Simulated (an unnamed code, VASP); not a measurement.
# Ge (Ge(110)) in two plane-wave programs

Wanted: the spread between two codes on one cell, functional and k mesh. The structure shown is the end of the VASP relaxation below.

Program: the unnamed code. Level of theory: plane waves, with VASP 6.6.1 beside it; single point at PBE. Results are calculated unless marked as measured.

## Step 1: The structure

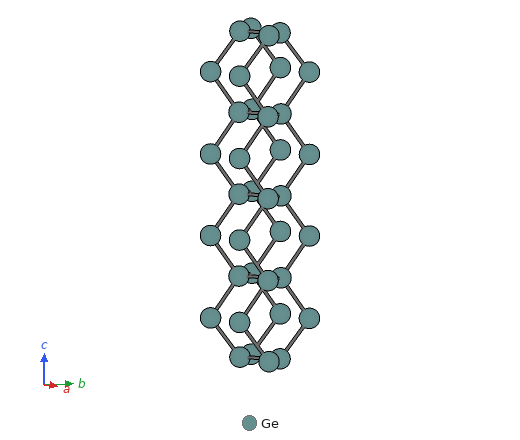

The starting structure, seen from the side, with the c axis up (germanium teal). 2×1×1 cells are drawn.

The cell holds 18 atoms: 18 Ge. Its edges and angles: a = 4.175 Å, b = 5.905 Å, c = 32.210 Å, α = 90.0°, β = 90.0°, γ = 90.0°. It derives from Ge. As first built, before any earlier steps moved the atoms: 9 layers, strained by +2 % in the plane. Vacuum lies along c.

## Step 2: VASP: relaxation, PBE

This run makes the geometry at which the two programs are then compared.

Lines of VASP's logs that name or quote its potential files are left out.

INCAR

```
SYSTEM = Ge
PREC = Normal
ENCUT = 320
EDIFF = 1E-05
NELM = 120
ISMEAR = 0
SIGMA = 0.03
LREAL = Auto
ALGO = Fast
GGA = PE
NBANDS = 54
LORBIT = 11
LWAVE = .FALSE.
LCHARG = .FALSE.
KPAR = 2
NCORE = 2
IBRION = 2
NSW = 60
ISIF = 2
EDIFFG = -0.03
POTIM = 0.4
MAXMIX = 40
IDIPOL = 3
LDIPOL = .TRUE.
DIPOL = 0.5 0.5 0.5
```

POSCAR

```
Ge
1.0
    4.1752950676      0.0000000000      0.0000000000
    0.0000000000      5.9047589115      0.0000000000
    0.0000000000      0.0000000000     32.2101655760
Ge
18
Direct
    0.7500000000      0.3750000000      0.7516312100
    0.2500000000      0.6250000000      0.7516312100
    0.2500000000      0.8750000000      0.6887234000
    0.7500000000      0.1250000000      0.6887234000
    0.7500000000      0.3750000000      0.6258156000
    0.2500000000      0.6250000000      0.6258156000
    0.2500000000      0.8750000000      0.5629078000
    0.7500000000      0.1250000000      0.5629078000
    0.7500000000      0.3750000000      0.5000000000
    0.2500000000      0.6250000000      0.5000000000
    0.2500000000      0.8750000000      0.4370922000
    0.7500000000      0.1250000000      0.4370922000
    0.7500000000      0.3750000000      0.3741844000
    0.2500000000      0.6250000000      0.3741844000
    0.2500000000      0.8750000000      0.3112766000
    0.7500000000      0.1250000000      0.3112766000
    0.7500000000      0.3750000000      0.2483687900
    0.2500000000      0.6250000000      0.2483687900
```

KPOINTS

```
Automatic mesh
0
Gamma
6 4 1
0 0 0
```

PAW data sets: Ge (PBE family, release 64).

Run with:

```bash
mpirun -np 4 vasp_std
```

Numbers of over 12 decimals in the logs are rounded to 6 here.

Log:

```text
[banner, memory and clock lines left out]
running    4 mpi-ranks, on    1 nodes
 distrk:  each k-point on    2 cores,    2 groups
 distr:  one band on    2 cores,    1 groups

 POSCAR found type information on POSCAR Ge
 POSCAR found :  1 types and      18 ions
 LDA part: xc-table for (Slater+PW92), standard interpolation
 POSCAR, INCAR and KPOINTS ok, starting setup
 FFT: planning ... GRIDC
 FFT: planning ... GRID_SOFT
 FFT: planning ... GRID
 WAVECAR not read
 entering main loop
       N       E                     dE             d eps       ncg     rms          rms(c)
DAV:   1     0.277470185806E+03    0.27747E+03   -0.17942E+04  1296   0.678E+02
DAV:   2    -0.448918544218E+02   -0.32236E+03   -0.31089E+03  1722   0.143E+02
DAV:   3    -0.765160405746E+02   -0.31624E+02   -0.30973E+02  1560   0.469E+01
DAV:   4    -0.775846549807E+02   -0.10686E+01   -0.10624E+01  1800   0.924E+00
DAV:   5    -0.776088262732E+02   -0.24171E-01   -0.24147E-01  1692   0.130E+00    0.762E+00
RMM:   6    -0.772160762490E+02    0.39275E+00   -0.28153E-01  1296   0.129E+00    0.458E+00
RMM:   7    -0.774137594857E+02   -0.19768E+00   -0.68986E-01  1316   0.186E+00    0.181E+00
RMM:   8    -0.769778203066E+02    0.43594E+00   -0.20178E-01  1327   0.104E+00    0.347E-01
RMM:   9    -0.769852356341E+02   -0.74153E-02   -0.37103E-02  1342   0.508E-01    0.145E-01
RMM:  10    -0.769847939754E+02    0.44166E-03   -0.57573E-03  1426   0.207E-01    0.753E-02
RMM:  11    -0.769852996433E+02   -0.50567E-03   -0.12076E-03  1308   0.107E-01    0.290E-02
RMM:  12    -0.769854648189E+02   -0.16518E-03   -0.57802E-04  1318   0.613E-02    0.182E-02
RMM:  13    -0.769856954437E+02   -0.23062E-03   -0.24970E-04  1274   0.367E-02    0.103E-02
RMM:  14    -0.769858543109E+02   -0.15887E-03   -0.82186E-05  1087   0.200E-02    0.484E-03
RMM:  15    -0.769859211238E+02   -0.66813E-04   -0.40583E-05   954   0.123E-02    0.261E-03
RMM:  16    -0.769859523981E+02   -0.31274E-04   -0.14212E-05   897   0.690E-03    0.167E-03
RMM:  17    -0.769859916434E+02   -0.39245E-04   -0.57860E-06   777   0.446E-03    0.130E-03
RMM:  18    -0.769860201625E+02   -0.28519E-04   -0.15945E-06   529   0.282E-03    0.630E-04
RMM:  19    -0.769860414473E+02   -0.21285E-04   -0.11468E-06   495   0.261E-03    0.364E-04
RMM:  20    -0.769860531076E+02   -0.11660E-04   -0.86889E-07   486   0.258E-03    0.172E-04
RMM:  21    -0.769860544474E+02   -0.13397E-05   -0.14761E-07   415   0.219E-03
   1 F= -.76986054E+02 E0= -.76983278E+02  d E =-.769861E+02
[... from here on, the cycles between the ionic steps are left out ...]
   2 F= -.77028385E+02 E0= -.77025853E+02  d E =-.423301E-01
   3 F= -.77052435E+02 E0= -.77049543E+02  d E =-.663802E-01
   4 F= -.77053150E+02 E0= -.77050307E+02  d E =-.670960E-01
   5 F= -.77061221E+02 E0= -.77058367E+02  d E =-.807088E-02
   6 F= -.77065037E+02 E0= -.77062182E+02  d E =-.118865E-01
   7 F= -.77061165E+02 E0= -.77057986E+02  d E =-.801503E-02
   8 F= -.77065568E+02 E0= -.77062685E+02  d E =-.124174E-01
   9 F= -.77068975E+02 E0= -.77066131E+02  d E =-.340752E-02
  10 F= -.77069455E+02 E0= -.77066625E+02  d E =-.388732E-02
 curvature:  -1.60 expect dE=-0.103E-02 dE for cont linesearch -0.156E-06
 trial: gam= 0.22871 g(F)=  0.642E-03 g(S)=  0.000E+00 ort = 0.183E-04 (trialstep = 0.185E+01)
 search vector abs. value=  0.828E-03
 bond charge predicted
       N       E                     dE             d eps       ncg     rms          rms(c)
DAV:   1    -0.770702831487E+02   -0.83725E-03   -0.23724E-02  1374   0.463E-01    0.485E-02
RMM:   2    -0.770703795079E+02   -0.96359E-04   -0.16483E-03  1298   0.117E-01    0.326E-02
RMM:   3    -0.770704212057E+02   -0.41698E-04   -0.28718E-04  1322   0.492E-02    0.117E-02
RMM:   4    -0.770704514980E+02   -0.30292E-04   -0.57759E-05  1099   0.212E-02    0.103E-02
RMM:   5    -0.770704453449E+02    0.61531E-05   -0.18027E-05   879   0.109E-02
  11 F= -.77070445E+02 E0= -.77067749E+02  d E =-.990185E-03
 trial-energy change:   -0.000990  1 .order   -0.000945   -0.001197   -0.000694
 step:   3.1856(harm=  4.4069)  dis= 0.00647  next Energy=   -77.070711 (dE=-0.126E-02)
 reached required accuracy - stopping structural energy minimisation
```

Parts of OUTCAR (step 2):

```text
ion  position               nearest neighbor table
   1  0.750  0.375  0.752-   4 2.51   2 2.56   2 2.56
   2  0.250  0.625  0.752-   3 2.51   1 2.56   1 2.56
   3  0.250  0.875  0.689-   6 2.51   2 2.51   4 2.56   4 2.56
   4  0.750  0.125  0.689-   5 2.51   1 2.51   3 2.56   3 2.56
   5  0.750  0.375  0.626-   4 2.51   8 2.51   6 2.56   6 2.56
   6  0.250  0.625  0.626-   3 2.51   7 2.51   5 2.56   5 2.56
   7  0.250  0.875  0.563-  10 2.51   6 2.51   8 2.56   8 2.56
   8  0.750  0.125  0.563-   9 2.51   5 2.51   7 2.56   7 2.56
   9  0.750  0.375  0.500-   8 2.51  12 2.51  10 2.56  10 2.56
  10  0.250  0.625  0.500-   7 2.51  11 2.51   9 2.56   9 2.56
  11  0.250  0.875  0.437-  10 2.51  14 2.51  12 2.56  12 2.56
  12  0.750  0.125  0.437-   9 2.51  13 2.51  11 2.56  11 2.56
  13  0.750  0.375  0.374-  16 2.51  12 2.51  14 2.56  14 2.56
  14  0.250  0.625  0.374-  15 2.51  11 2.51  13 2.56  13 2.56
  15  0.250  0.875  0.311-  14 2.51  18 2.51  16 2.56  16 2.56
  16  0.750  0.125  0.311-  13 2.51  17 2.51  15 2.56  15 2.56
  17  0.750  0.375  0.248-  16 2.51  18 2.56  18 2.56
  18  0.250  0.625  0.248-  15 2.51  17 2.56  17 2.56

  LATTYP: Found a simple orthorhombic cell.
 ALAT       =     4.1752950676
 B/A-ratio  =     1.4142135624
 C/A-ratio  =     7.7144645000

 Subroutine GETGRP returns: Found  8 space group operations
 (whereof  4 operations were pure point group operations)

The static configuration has the point symmetry C_2h.
 The point group associated with its full space group is D_2h.

 Found     12 irreducible k-points:

   k-points           NKPTS =     12   k-points in BZ     NKDIM =     12   number of bands    NBANDS=     54

   dimension x,y,z NGX =    18 NGY =   28 NGZ =  144
   dimension x,y,z NGXF=    36 NGYF=   56 NGZF=  288

   ENCUT  =  320.0 eV  23.52 Ry    4.85 a.u.   6.09  8.61 46.98*2*pi/ulx,y,z

   NELECT =      72.0000    total number of electrons

 k-points in reciprocal lattice and weights: Automatic mesh
   0.00000000  0.00000000  0.00000000       0.042
   0.16666667  0.00000000  0.00000000       0.083
   0.33333333  0.00000000  0.00000000       0.083
   0.50000000  0.00000000  0.00000000       0.042
   0.00000000  0.25000000  0.00000000       0.083
   0.16666667  0.25000000  0.00000000       0.167
   0.33333333  0.25000000  0.00000000       0.167
   0.50000000  0.25000000  0.00000000       0.083
   0.00000000  0.50000000  0.00000000       0.042
   0.16666667  0.50000000  0.00000000       0.083
   0.33333333  0.50000000  0.00000000       0.083
   0.50000000  0.50000000  0.00000000       0.042

 dipolmoment           0.000000      0.000000     -0.000000 electrons x Angstroem

 average (electrostatic) potential at core
       1 -36.8815       2 -36.8815       3 -37.0668       4 -37.0668       5 -37.0740
       6 -37.0740       7 -37.0484       8 -37.0484       9 -37.0642      10 -37.0642
      11 -37.0484      12 -37.0484      13 -37.0740      14 -37.0740      15 -37.0668
      16 -37.0668      17 -36.8815      18 -36.8815

 E-fermi :  -0.4276

 k-point     1 :       0.0000    0.0000    0.0000
  band No.  band energies     occupation
    ...
     31      -1.2473      2.00000
     32      -1.1557      2.00000
     33      -0.8675      2.00000
     34      -0.5997      2.00000
     35      -0.4651      1.92239
     36      -0.2369      0.00000
     37      -0.1124      0.00000
     38       0.2478      0.00000
     39       0.4332      0.00000
     40       0.6298      0.00000
    ...

 k-point     2 :       0.1667    0.0000    0.0000
  band No.  band energies     occupation
    ...
     32      -1.7612      2.00000
     33      -1.4416      2.00000
     34      -1.2649      2.00000
     35      -0.5973      2.00000
     36      -0.5469      2.00000
     37      -0.1400      0.00000
     38       0.4648      0.00000
     39       1.3114      0.00000
     40       1.4321      0.00000
     41       1.5868      0.00000
    ...

 k-point     3 :       0.3333    0.0000    0.0000
  band No.  band energies     occupation
    ...
     32      -2.4095      2.00000
     33      -2.2409      2.00000
     34      -1.5600      2.00000
     35      -0.9061      2.00000
     36      -0.8224      2.00000
     37      -0.1698      0.00000
     38       0.1269      0.00000
     39       0.6232      0.00000
     40       0.7740      0.00000
     41       1.2982      0.00000
    ...

  Total       -5.6615901     -4.9861778     -0.2616217      0.0000000      0.0000000      0.0000000
  in kB      -11.4226456    -10.0599552     -0.5278397      0.0000000      0.0000000      0.0000000
  external PRESSURE =      -7.3368135 kB  Pullay stress =       0.0000000 kB

  energy-cutoff  :      320.00
  volume of cell :      794.11
      direct lattice vectors                 reciprocal lattice vectors
     4.175295068  0.000000000  0.000000000     0.239504031  0.000000000  0.000000000
     0.000000000  5.904758912  0.000000000     0.000000000  0.169354925  0.000000000
     0.000000000  0.000000000 32.210165576     0.000000000  0.000000000  0.031046099

 POSITION                                       TOTAL-FORCE (eV/Angst)
 -----------------------------------------------------------------------------------
      3.13147      2.27778     24.19115        -0.000000      0.006276     -0.007169
      1.04382      3.62698     24.19115        -0.000000     -0.006276     -0.007169
      1.04382      5.17648     22.21437        -0.000000      0.020834     -0.003648
      3.13147      0.72828     22.21437        -0.000000     -0.020834     -0.003648
      3.13147      2.22658     20.16919        -0.000000      0.012950      0.022913
      1.04382      3.67817     20.16919        -0.000000     -0.012950      0.022913
      1.04382      5.17964     18.12762        -0.000000     -0.009372      0.021880
      3.13147      0.72511     18.12762        -0.000000      0.009372      0.021880
      3.13147      2.23203     16.10508        -0.000000     -0.005042     -0.000000
      1.04382      3.67273     16.10508        -0.000000      0.005042     -0.000000
      1.04382      5.17964     14.08255        -0.000000     -0.009372     -0.021880
      3.13147      0.72511     14.08255        -0.000000      0.009372     -0.021880
      3.13147      2.22658     12.04097         0.000000      0.012950     -0.022913
      1.04382      3.67817     12.04097         0.000000     -0.012950     -0.022913
      1.04382      5.17648      9.99579         0.000000      0.020834      0.003648
      3.13147      0.72828      9.99579        -0.000000     -0.020834      0.003648
      3.13147      2.27778      8.01902        -0.000000      0.006276      0.007169
      1.04382      3.62698      8.01902        -0.000000     -0.006276      0.007169
 -----------------------------------------------------------------------------------
    total drift:                                0.000000     -0.000000      0.000000

  FREE ENERGIE OF THE ION-ELECTRON SYSTEM (eV)
  ---------------------------------------------------
  free  energy   TOTEN  =       -77.0704453449 eV

  energy  without entropy=      -77.0650526912  energy(sigma->0) =      -77.06774902

 reached required accuracy - stopping structural energy minimisation

 vacuum level on the upper side and lower side of the slab         4.113         4.113

 total charge
# of ion       s       p       d       tot
------------------------------------------
    1        1.194   1.070   0.039   2.303
    2        1.194   1.070   0.039   2.303
    3        1.166   1.123   0.051   2.339
    4        1.166   1.123   0.051   2.339
    5        1.158   1.137   0.048   2.344
    6        1.158   1.137   0.048   2.344
    7        1.150   1.154   0.049   2.352
    8        1.150   1.154   0.049   2.352
    9        1.147   1.159   0.050   2.356
   10        1.147   1.159   0.050   2.356
   11        1.150   1.154   0.049   2.352
   12        1.150   1.154   0.049   2.352
   13        1.158   1.137   0.048   2.344
   14        1.158   1.137   0.048   2.344
   15        1.166   1.123   0.051   2.339
   16        1.166   1.123   0.051   2.339
   17        1.194   1.070   0.039   2.303
   18        1.194   1.070   0.039   2.303
--------------------------------------------------
tot         20.967  20.251   0.847  42.065

[... 3 further parts left out ...]
```

[end of part 1 of 2]

[Lines on the potential files, build, host, timing and source positions are cut from VASP's logs without a mark.]

[Logs are printed without paths, hosts, clocks, repeated set-up lines and the standing remarks that a program may print on its own settings, such as how far it seeks lower states.]

[Hosts, paths, dates, database ids (printed as entryN), source tags and the programs' standing remarks are cut or masked in the printed files.]
